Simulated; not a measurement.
Run report: CH₆F₂Si₂, molecular dynamics (part 1 of 5)

CH₆F₂Si₂, computed with RKS PBE-D4/6-31G*.

It belongs to a series of runs on one base structure; here: dynamics from the highest image of the converged band. Figures and captions count atoms from 1; the log counts them from 0 in places.

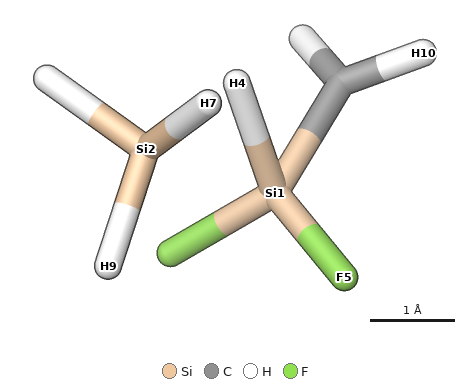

Figure 1. The input geometry (stick view, seen at a tilt; atoms are numbered from 1 in the order of the input). Bond lengths as drawn: C–H 1.09 Å, C–Si 1.74 Å, F–Si 1.61 to 1.62 Å and H–Si 1.50 to 1.60 Å.

**Key numbers**

```csv
quantity,value
outcome,finished
mean temperature over the second half,1629 K
trajectory,"200 steps, 100 fs"
ensemble,nve
temperature in the input,300.0 K
time step,0.5 fs
potential energy (last step),−22308.5834 eV
mean-field energy (last step),−22308.3547 eV
largest force (length of the vector) (last step),9.436 eV/Å
hardware,"2 threads of Intel Xeon @ 2.80GHz (Skylake/Cascade Lake), 24 GiB of memory available, shared host"
wall time,4.8 min (CPU time 9.3 min)
peak memory,0.15 GiB
```

**Notes**

So short a trajectory is not equilibrated.

**Input file**
```yaml
crystal:
  periodic: [false, false, false]
  atoms:
    - { symbol: Si, position_ang: [-0.26003, -0.893057, -0.418954] }
    - { symbol: Si, position_ang: [0.963531, 1.442729, -0.30382] }
    - { symbol: C, position_ang: [-1.266829, -1.36944, 0.913635] }
    - { symbol: H, position_ang: [-0.17166, 0.306176, 0.642025] }
    - { symbol: F, position_ang: [-0.921249, -0.422107, -1.815603] }
    - { symbol: F, position_ang: [1.175721, -1.600187, -0.634036] }
    - { symbol: H, position_ang: [0.022838, 2.608387, -0.297544] }
    - { symbol: H, position_ang: [1.955635, 1.563978, 0.811976] }
    - { symbol: H, position_ang: [1.691951, 1.391409, -1.616165] }
    - { symbol: H, position_ang: [-2.324472, -1.092652, 0.959124] }
    - { symbol: H, position_ang: [-0.865335, -1.935235, 1.759463] }
basis:
  gaussian: { orbitals: "6-31G*" }
hamiltonian:
  xc: pbe
  dispersion: d4
md:
  timestep: 0.5
  n_steps: 200
  ensemble: nve
  temperature: 300.0
  initial_velocities: maxwell_boltzmann
  seed: 10013
```

Run as:
```bash
dft run input.yaml --threads 2 --pin off --max-ram 3072MiB --backend cpu --events-out ev --progress --plain --runs-dir out
```

**What the program printed**
```
Engine: dft, x86_64-unknown-linux-gnu
Functional definition: PBE
  parameter kappa = 0.804
  parameter beta = 0.06672455060314922
  exchange = pbe_x(kappa = kappa, mu = beta*pi^2/3)
  correlation = pbe_c(beta = beta)
1099 factors; their error is unknown
mean field evaluation 1: about -22296.3033 eV, gradient 6.9e1 eV
mean field evaluation 2: about -22253.5227 eV, gradient 1.2e2 eV
mean field evaluation 4: about -22304.9226 eV, gradient 2.9e1 eV
mean field evaluation 8: about -22307.6174 eV, gradient 2.6e-1 eV
mean field evaluation 16: about -22307.5265 eV, gradient 1.8e-3 eV
mean field -22307.52654374 eV, -819.7864798979 hartree, gradient 4.5e-5 eV, S^2 0.000000; 0 other end points of the search recorded, 0 dependent functions left out
the calculation of the forces begins
reference -22307.52658391 eV, -819.7864813742 hartree; 29, 29 occupied and 66, 66 virtual orbitals, 1099 factors
md step     0: t =     0.00 fs  T =   300.0 K  F+E_penalty+E_count = -22307.75972842 eV  E_kin = 0.349002 eV  conserved = -22307.41072642 eV  (28 SCF iters)
these checks for a lower state are left out or cut short: starts, cluster_reference, orbital_swaps, neighbouring_geometries, increment
1099 factors; their error is unknown
mean field -22307.51728248 eV, -819.7861395530 hartree, gradient 2.3e-5 eV, S^2 0.000000; 0 other end points of the search recorded, 0 dependent functions left out
the calculation of the forces begins
reference -22307.51732263 eV, -819.7861410283 hartree; 29, 29 occupied and 66, 66 virtual orbitals, 1099 factors
md step     1: t =     0.50 fs  T =   292.1 K  F+E_penalty+E_count = -22307.75027080 eV  E_kin = 0.339858 eV  conserved = -22307.41041250 eV  (31 SCF iters)
[... from here on the SCF iterations and repeated set-up lines of each step are left out, up to the last step ...]
md step     2: t =     1.00 fs  T =   271.0 K  F+E_penalty+E_count = -22307.72512381 eV  E_kin = 0.315218 eV  conserved = -22307.40990605 eV  (31 SCF iters)
md step     3: t =     1.50 fs  T =   242.8 K  F+E_penalty+E_count = -22307.69181303 eV  E_kin = 0.282436 eV  conserved = -22307.40937710 eV  (32 SCF iters)
md step     4: t =     2.00 fs  T =   214.5 K  F+E_penalty+E_count = -22307.65845793 eV  E_kin = 0.249510 eV  conserved = -22307.40894769 eV  (31 SCF iters)
md step     5: t =     2.50 fs  T =   191.8 K  F+E_penalty+E_count = -22307.63177144 eV  E_kin = 0.223083 eV  conserved = -22307.40868835 eV  (32 SCF iters)
md step     6: t =     3.00 fs  T =   178.1 K  F+E_penalty+E_count = -22307.61585715 eV  E_kin = 0.207231 eV  conserved = -22307.40862641 eV  (32 SCF iters)
md step     7: t =     3.50 fs  T =   174.5 K  F+E_penalty+E_count = -22307.61171230 eV  E_kin = 0.202956 eV  conserved = -22307.40875657 eV  (32 SCF iters)
md step     8: t =     4.00 fs  T =   179.0 K  F+E_penalty+E_count = -22307.61728794 eV  E_kin = 0.208238 eV  conserved = -22307.40905007 eV  (32 SCF iters)
md step     9: t =     4.50 fs  T =   187.8 K  F+E_penalty+E_count = -22307.62797538 eV  E_kin = 0.218519 eV  conserved = -22307.40945650 eV  (32 SCF iters)
md step    10: t =     5.00 fs  T =   195.6 K  F+E_penalty+E_count = -22307.63748410 eV  E_kin = 0.227589 eV  conserved = -22307.40989497 eV  (32 SCF iters)
md step    11: t =     5.50 fs  T =   196.8 K  F+E_penalty+E_count = -22307.63921551 eV  E_kin = 0.228973 eV  conserved = -22307.41024256 eV  (32 SCF iters)
md step    12: t =     6.00 fs  T =   187.3 K  F+E_penalty+E_count = -22307.62826051 eV  E_kin = 0.217921 eV  conserved = -22307.41033929 eV  (32 SCF iters)
md step    13: t =     6.50 fs  T =   166.6 K  F+E_penalty+E_count = -22307.60383112 eV  E_kin = 0.193779 eV  conserved = -22307.41005175 eV  (32 SCF iters)
md step    14: t =     7.00 fs  T =   139.0 K  F+E_penalty+E_count = -22307.57111394 eV  E_kin = 0.161720 eV  conserved = -22307.40939409 eV  (32 SCF iters)
md step    15: t =     7.50 fs  T =   113.6 K  F+E_penalty+E_count = -22307.54074999 eV  E_kin = 0.132121 eV  conserved = -22307.40862933 eV  (32 SCF iters)
md step    16: t =     8.00 fs  T =   100.1 K  F+E_penalty+E_count = -22307.52465274 eV  E_kin = 0.116466 eV  conserved = -22307.40818633 eV  (32 SCF iters)
md step    17: t =     8.50 fs  T =   104.2 K  F+E_penalty+E_count = -22307.52959103 eV  E_kin = 0.121232 eV  conserved = -22307.40835910 eV  (31 SCF iters)
md step    18: t =     9.00 fs  T =   123.7 K  F+E_penalty+E_count = -22307.55290846 eV  E_kin = 0.143860 eV  conserved = -22307.40904853 eV  (32 SCF iters)
md step    19: t =     9.50 fs  T =   149.7 K  F+E_penalty+E_count = -22307.58398839 eV  E_kin = 0.174147 eV  conserved = -22307.40984097 eV  (32 SCF iters)
md step    20: t =    10.00 fs  T =   171.9 K  F+E_penalty+E_count = -22307.61035769 eV  E_kin = 0.200022 eV  conserved = -22307.41033560 eV  (32 SCF iters)
md step    21: t =    10.50 fs  T =   183.4 K  F+E_penalty+E_count = -22307.62378885 eV  E_kin = 0.213411 eV  conserved = -22307.41037817 eV  (32 SCF iters)
md step    22: t =    11.00 fs  T =   183.0 K  F+E_penalty+E_count = -22307.62289103 eV  E_kin = 0.212836 eV  conserved = -22307.41005547 eV  (32 SCF iters)
md step    23: t =    11.50 fs  T =   174.1 K  F+E_penalty+E_count = -22307.61205147 eV  E_kin = 0.202491 eV  conserved = -22307.40956090 eV  (32 SCF iters)
md step    24: t =    12.00 fs  T =   162.9 K  F+E_penalty+E_count = -22307.59858081 eV  E_kin = 0.189502 eV  conserved = -22307.40907870 eV  (32 SCF iters)
md step    25: t =    12.50 fs  T =   155.7 K  F+E_penalty+E_count = -22307.58984686 eV  E_kin = 0.181118 eV  conserved = -22307.40872836 eV  (32 SCF iters)
md step    26: t =    13.00 fs  T =   157.1 K  F+E_penalty+E_count = -22307.59132306 eV  E_kin = 0.182766 eV  conserved = -22307.40855750 eV  (32 SCF iters)
md step    27: t =    13.50 fs  T =   169.5 K  F+E_penalty+E_count = -22307.60573103 eV  E_kin = 0.197170 eV  conserved = -22307.40856131 eV  (32 SCF iters)
md step    28: t =    14.00 fs  T =   192.8 K  F+E_penalty+E_count = -22307.63303363 eV  E_kin = 0.224326 eV  conserved = -22307.40870781 eV  (32 SCF iters)
md step    29: t =    14.50 fs  T =   225.2 K  F+E_penalty+E_count = -22307.67089802 eV  E_kin = 0.261939 eV  conserved = -22307.40895919 eV  (32 SCF iters)
md step    30: t =    15.00 fs  T =   263.1 K  F+E_penalty+E_count = -22307.71531563 eV  E_kin = 0.306039 eV  conserved = -22307.40927650 eV  (32 SCF iters)
md step    31: t =    15.50 fs  T =   302.3 K  F+E_penalty+E_count = -22307.76129874 eV  E_kin = 0.351692 eV  conserved = -22307.40960648 eV  (32 SCF iters)
md step    32: t =    16.00 fs  T =   338.7 K  F+E_penalty+E_count = -22307.80383080 eV  E_kin = 0.393971 eV  conserved = -22307.40986009 eV  (31 SCF iters)
md step    33: t =    16.50 fs  T =   369.1 K  F+E_penalty+E_count = -22307.83935034 eV  E_kin = 0.429447 eV  conserved = -22307.40990354 eV  (31 SCF iters, 3 dispersion substeps)
md step    34: t =    17.00 fs  T =   393.9 K  F+E_penalty+E_count = -22307.86780364 eV  E_kin = 0.458201 eV  conserved = -22307.40960266 eV  (29 SCF iters, 3 dispersion substeps)
md step    35: t =    17.50 fs  T =   417.5 K  F+E_penalty+E_count = -22307.89456839 eV  E_kin = 0.485644 eV  conserved = -22307.40892419 eV  (30 SCF iters, 3 dispersion substeps)
md step    36: t =    18.00 fs  T =   449.3 K  F+E_penalty+E_count = -22307.93070244 eV  E_kin = 0.522655 eV  conserved = -22307.40804706 eV  (30 SCF iters, 3 dispersion substeps)
md step    37: t =    18.50 fs  T =   500.9 K  F+E_penalty+E_count = -22307.99002008 eV  E_kin = 0.582677 eV  conserved = -22307.40734327 eV  (29 SCF iters, 3 dispersion substeps)
md step    38: t =    19.00 fs  T =   581.4 K  F+E_penalty+E_count = -22308.08350004 eV  E_kin = 0.676355 eV  conserved = -22307.40714527 eV  (30 SCF iters, 3 dispersion substeps)
md step    39: t =    19.50 fs  T =   693.7 K  F+E_penalty+E_count = -22308.21447076 eV  E_kin = 0.806997 eV  conserved = -22307.40747356 eV  (30 SCF iters, 3 dispersion substeps)
md step    40: t =    20.00 fs  T =   834.1 K  F+E_penalty+E_count = -22308.37838955 eV  E_kin = 0.970356 eV  conserved = -22307.40803351 eV  (30 SCF iters, 3 dispersion substeps)
md step    41: t =    20.50 fs  T =   996.0 K  F+E_penalty+E_count = -22308.56722186 eV  E_kin = 1.158714 eV  conserved = -22307.40850833 eV  (29 SCF iters, 3 dispersion substeps)
md step    42: t =    21.00 fs  T =  1173.6 K  F+E_penalty+E_count = -22308.77415202 eV  E_kin = 1.365287 eV  conserved = -22307.40886535 eV  (29 SCF iters, 3 dispersion substeps)
md step    43: t =    21.50 fs  T =  1362.1 K  F+E_penalty+E_count = -22308.99394700 eV  E_kin = 1.584552 eV  conserved = -22307.40939511 eV  (28 SCF iters, 3 dispersion substeps)
md step    44: t =    22.00 fs  T =  1556.6 K  F+E_penalty+E_count = -22309.22131076 eV  E_kin = 1.810808 eV  conserved = -22307.41050276 eV  (28 SCF iters, 3 dispersion substeps)
md step    45: t =    22.50 fs  T =  1747.7 K  F+E_penalty+E_count = -22309.44589063 eV  E_kin = 2.033206 eV  conserved = -22307.41268460 eV  (28 SCF iters, 3 dispersion substeps)
md step    46: t =    23.00 fs  T =  1912.6 K  F+E_penalty+E_count = -22309.64080593 eV  E_kin = 2.224992 eV  conserved = -22307.41581398 eV  (30 SCF iters, 3 dispersion substeps)
md step    47: t =    23.50 fs  T =  2018.7 K  F+E_penalty+E_count = -22309.76719063 eV  E_kin = 2.348451 eV  conserved = -22307.41874012 eV  (30 SCF iters, 3 dispersion substeps)
md step    48: t =    24.00 fs  T =  2039.0 K  F+E_penalty+E_count = -22309.79102704 eV  E_kin = 2.372091 eV  conserved = -22307.41893593 eV  (30 SCF iters, 3 dispersion substeps)
md step    49: t =    24.50 fs  T =  1979.1 K  F+E_penalty+E_count = -22309.71645291 eV  E_kin = 2.302344 eV  conserved = -22307.41410881 eV  (29 SCF iters, 3 dispersion substeps)
md step    50: t =    25.00 fs  T =  1897.3 K  F+E_penalty+E_count = -22309.61386622 eV  E_kin = 2.207256 eV  conserved = -22307.40661032 eV  (28 SCF iters, 3 dispersion substeps)
md step    51: t =    25.50 fs  T =  1874.9 K  F+E_penalty+E_count = -22309.58491196 eV  E_kin = 2.181127 eV  conserved = -22307.40378505 eV  (28 SCF iters, 3 dispersion substeps)
md step    52: t =    26.00 fs  T =  1942.1 K  F+E_penalty+E_count = -22309.66765620 eV  E_kin = 2.259348 eV  conserved = -22307.40830853 eV  (29 SCF iters, 3 dispersion substeps)
md step    53: t =    26.50 fs  T =  2052.8 K  F+E_penalty+E_count = -22309.80241369 eV  E_kin = 2.388091 eV  conserved = -22307.41432224 eV  (29 SCF iters, 3 dispersion substeps)
md step    54: t =    27.00 fs  T =  2138.5 K  F+E_penalty+E_count = -22309.90447915 eV  E_kin = 2.487776 eV  conserved = -22307.41670286 eV  (29 SCF iters, 3 dispersion substeps)
md step    55: t =    27.50 fs  T =  2165.2 K  F+E_penalty+E_count = -22309.93451914 eV  E_kin = 2.518882 eV  conserved = -22307.41563683 eV  (30 SCF iters, 3 dispersion substeps)
md step    56: t =    28.00 fs  T =  2139.3 K  F+E_penalty+E_count = -22309.90205636 eV  E_kin = 2.488767 eV  conserved = -22307.41328904 eV  (29 SCF iters, 3 dispersion substeps)
md step    57: t =    28.50 fs  T =  2086.0 K  F+E_penalty+E_count = -22309.83785479 eV  E_kin = 2.426719 eV  conserved = -22307.41113604 eV  (29 SCF iters, 3 dispersion substeps)
md step    58: t =    29.00 fs  T =  2030.9 K  F+E_penalty+E_count = -22309.77236377 eV  E_kin = 2.362598 eV  conserved = -22307.40976615 eV  (29 SCF iters, 3 dispersion substeps)
md step    59: t =    29.50 fs  T =  1991.1 K  F+E_penalty+E_count = -22309.72566035 eV  E_kin = 2.316366 eV  conserved = -22307.40929388 eV  (29 SCF iters, 3 dispersion substeps)
md step    60: t =    30.00 fs  T =  1972.4 K  F+E_penalty+E_count = -22309.70411068 eV  E_kin = 2.294612 eV  conserved = -22307.40949866 eV  (29 SCF iters, 3 dispersion substeps)
md step    61: t =    30.50 fs  T =  1972.0 K  F+E_penalty+E_count = -22309.70412139 eV  E_kin = 2.294104 eV  conserved = -22307.41001763 eV  (30 SCF iters, 3 dispersion substeps)
md step    62: t =    31.00 fs  T =  1983.7 K  F+E_penalty+E_count = -22309.71814405 eV  E_kin = 2.307676 eV  conserved = -22307.41046795 eV  (30 SCF iters, 3 dispersion substeps)
md step    63: t =    31.50 fs  T =  2002.5 K  F+E_penalty+E_count = -22309.74022159 eV  E_kin = 2.329578 eV  conserved = -22307.41064386 eV  (30 SCF iters, 3 dispersion substeps)
md step    64: t =    32.00 fs  T =  2027.0 K  F+E_penalty+E_count = -22309.76864179 eV  E_kin = 2.358108 eV  conserved = -22307.41053350 eV  (30 SCF iters, 3 dispersion substeps)
md step    65: t =    32.50 fs  T =  2059.1 K  F+E_penalty+E_count = -22309.80568609 eV  E_kin = 2.395426 eV  conserved = -22307.41026035 eV  (30 SCF iters, 3 dispersion substeps)
md step    66: t =    33.00 fs  T =  2102.5 K  F+E_penalty+E_count = -22309.85597003 eV  E_kin = 2.445969 eV  conserved = -22307.41000127 eV  (30 SCF iters, 3 dispersion substeps)
md step    67: t =    33.50 fs  T =  2161.4 K  F+E_penalty+E_count = -22309.92442349 eV  E_kin = 2.514433 eV  conserved = -22307.40999070 eV  (29 SCF iters, 3 dispersion substeps)
md step    68: t =    34.00 fs  T =  2236.5 K  F+E_penalty+E_count = -22310.01242904 eV  E_kin = 2.601864 eV  conserved = -22307.41056529 eV  (30 SCF iters, 3 dispersion substeps)
md step    69: t =    34.50 fs  T =  2321.4 K  F+E_penalty+E_count = -22310.11266346 eV  E_kin = 2.700525 eV  conserved = -22307.41213876 eV  (30 SCF iters, 3 dispersion substeps)
md step    70: t =    35.00 fs  T =  2396.8 K  F+E_penalty+E_count = -22310.20364808 eV  E_kin = 2.788330 eV  conserved = -22307.41531824 eV  (30 SCF iters, 3 dispersion substeps)
md step    71: t =    35.50 fs  T =  2425.0 K  F+E_penalty+E_count = -22310.24150735 eV  E_kin = 2.821045 eV  conserved = -22307.42046218 eV  (31 SCF iters, 3 dispersion substeps)
md step    72: t =    36.00 fs  T =  2348.8 K  F+E_penalty+E_count = -22310.15891902 eV  E_kin = 2.732488 eV  conserved = -22307.42643140 eV  (30 SCF iters, 3 dispersion substeps)
md step    73: t =    36.50 fs  T =  2115.2 K  F+E_penalty+E_count = -22309.88898098 eV  E_kin = 2.460686 eV  conserved = -22307.42829454 eV  (31 SCF iters, 3 dispersion substeps)
md step    74: t =    37.00 fs  T =  1739.4 K  F+E_penalty+E_count = -22309.44169854 eV  E_kin = 2.023487 eV  conserved = -22307.41821142 eV  (31 SCF iters, 3 dispersion substeps)
md step    75: t =    37.50 fs  T =  1377.8 K  F+E_penalty+E_count = -22309.00184847 eV  E_kin = 1.602849 eV  conserved = -22307.39899976 eV  (31 SCF iters, 3 dispersion substeps)
md step    76: t =    38.00 fs  T =  1257.9 K  F+E_penalty+E_count = -22308.85724644 eV  E_kin = 1.463406 eV  conserved = -22307.39384034 eV  (30 SCF iters, 3 dispersion substeps)
md step    77: t =    38.50 fs  T =  1435.0 K  F+E_penalty+E_count = -22309.08041277 eV  E_kin = 1.669430 eV  conserved = -22307.41098317 eV  (30 SCF iters, 3 dispersion substeps)
md step    78: t =    39.00 fs  T =  1717.0 K  F+E_penalty+E_count = -22309.42473350 eV  E_kin = 1.997499 eV  conserved = -22307.42723404 eV  (31 SCF iters, 3 dispersion substeps)
md step    79: t =    39.50 fs  T =  1890.3 K  F+E_penalty+E_count = -22309.62847363 eV  E_kin = 2.199087 eV  conserved = -22307.42938679 eV  (30 SCF iters, 3 dispersion substeps)
md step    80: t =    40.00 fs  T =  1890.7 K  F+E_penalty+E_count = -22309.62244829 eV  E_kin = 2.199579 eV  conserved = -22307.42286896 eV  (30 SCF iters, 3 dispersion substeps)
md step    81: t =    40.50 fs  T =  1773.2 K  F+E_penalty+E_count = -22309.47791692 eV  E_kin = 2.062868 eV  conserved = -22307.41504871 eV  (30 SCF iters, 3 dispersion substeps)
md step    82: t =    41.00 fs  T =  1624.5 K  F+E_penalty+E_count = -22309.29957885 eV  E_kin = 1.889825 eV  conserved = -22307.40975379 eV  (31 SCF iters, 3 dispersion substeps)
md step    83: t =    41.50 fs  T =  1507.5 K  F+E_penalty+E_count = -22309.16183665 eV  E_kin = 1.753687 eV  conserved = -22307.40814978 eV  (31 SCF iters, 3 dispersion substeps)
md step    84: t =    42.00 fs  T =  1441.8 K  F+E_penalty+E_count = -22309.08659120 eV  E_kin = 1.677279 eV  conserved = -22307.40931253 eV  (31 SCF iters, 3 dispersion substeps)
md step    85: t =    42.50 fs  T =  1413.5 K  F+E_penalty+E_count = -22309.05564778 eV  E_kin = 1.644378 eV  conserved = -22307.41126982 eV  (31 SCF iters, 3 dispersion substeps)
md step    86: t =    43.00 fs  T =  1398.0 K  F+E_penalty+E_count = -22309.03884250 eV  E_kin = 1.626355 eV  conserved = -22307.41248783 eV  (31 SCF iters, 3 dispersion substeps)
md step    87: t =    43.50 fs  T =  1378.0 K  F+E_penalty+E_count = -22309.01564181 eV  E_kin = 1.603107 eV  conserved = -22307.41253438 eV  (31 SCF iters, 3 dispersion substeps)
md step    88: t =    44.00 fs  T =  1350.5 K  F+E_penalty+E_count = -22308.98282588 eV  E_kin = 1.571065 eV  conserved = -22307.41176068 eV  (31 SCF iters, 3 dispersion substeps)
md step    89: t =    44.50 fs  T =  1323.4 K  F+E_penalty+E_count = -22308.95026383 eV  E_kin = 1.539572 eV  conserved = -22307.41069175 eV  (30 SCF iters, 3 dispersion substeps)
md step    90: t =    45.00 fs  T =  1309.6 K  F+E_penalty+E_count = -22308.93329625 eV  E_kin = 1.523534 eV  conserved = -22307.40976185 eV  (30 SCF iters, 3 dispersion substeps)
md step    91: t =    45.50 fs  T =  1320.8 K  F+E_penalty+E_count = -22308.94590459 eV  E_kin = 1.536572 eV  conserved = -22307.40933301 eV  (30 SCF iters, 3 dispersion substeps)
md step    92: t =    46.00 fs  T =  1362.3 K  F+E_penalty+E_count = -22308.99456635 eV  E_kin = 1.584817 eV  conserved = -22307.40974906 eV  (31 SCF iters, 3 dispersion substeps)
md step    93: t =    46.50 fs  T =  1428.6 K  F+E_penalty+E_count = -22309.07334618 eV  E_kin = 1.661965 eV  conserved = -22307.41138103 eV  (31 SCF iters, 3 dispersion substeps)
md step    94: t =    47.00 fs  T =  1499.9 K  F+E_penalty+E_count = -22309.15945783 eV  E_kin = 1.744886 eV  conserved = -22307.41457140 eV  (31 SCF iters, 3 dispersion substeps)
md step    95: t =    47.50 fs  T =  1539.1 K  F+E_penalty+E_count = -22309.20960031 eV  E_kin = 1.790469 eV  conserved = -22307.41913153 eV  (31 SCF iters, 3 dispersion substeps)
md step    96: t =    48.00 fs  T =  1498.4 K  F+E_penalty+E_count = -22309.16616754 eV  E_kin = 1.743096 eV  conserved = -22307.42307148 eV  (31 SCF iters, 3 dispersion substeps)
md step    97: t =    48.50 fs  T =  1349.3 K  F+E_penalty+E_count = -22308.99125994 eV  E_kin = 1.569677 eV  conserved = -22307.42158332 eV  (30 SCF iters, 3 dispersion substeps)
md step    98: t =    49.00 fs  T =  1138.7 K  F+E_penalty+E_count = -22308.73553708 eV  E_kin = 1.324705 eV  conserved = -22307.41083194 eV  (31 SCF iters, 3 dispersion substeps)
md step    99: t =    49.50 fs  T =  1012.1 K  F+E_penalty+E_count = -22308.57626879 eV  E_kin = 1.177427 eV  conserved = -22307.39884130 eV  (31 SCF iters, 3 dispersion substeps)
md step   100: t =    50.00 fs  T =  1106.3 K  F+E_penalty+E_count = -22308.68876712 eV  E_kin = 1.286998 eV  conserved = -22307.40176897 eV  (31 SCF iters, 3 dispersion substeps)
md step   101: t =    50.50 fs  T =  1388.1 K  F+E_penalty+E_count = -22309.03182391 eV  E_kin = 1.614829 eV  conserved = -22307.41699540 eV  (30 SCF iters, 3 dispersion substeps)
md step   102: t =    51.00 fs  T =  1681.4 K  F+E_penalty+E_count = -22309.38307364 eV  E_kin = 1.956022 eV  conserved = -22307.42705188 eV  (29 SCF iters, 3 dispersion substeps)
md step   103: t =    51.50 fs  T =  1848.7 K  F+E_penalty+E_count = -22309.57650156 eV  E_kin = 2.150684 eV  conserved = -22307.42581761 eV  (27 SCF iters, 3 dispersion substeps)
```
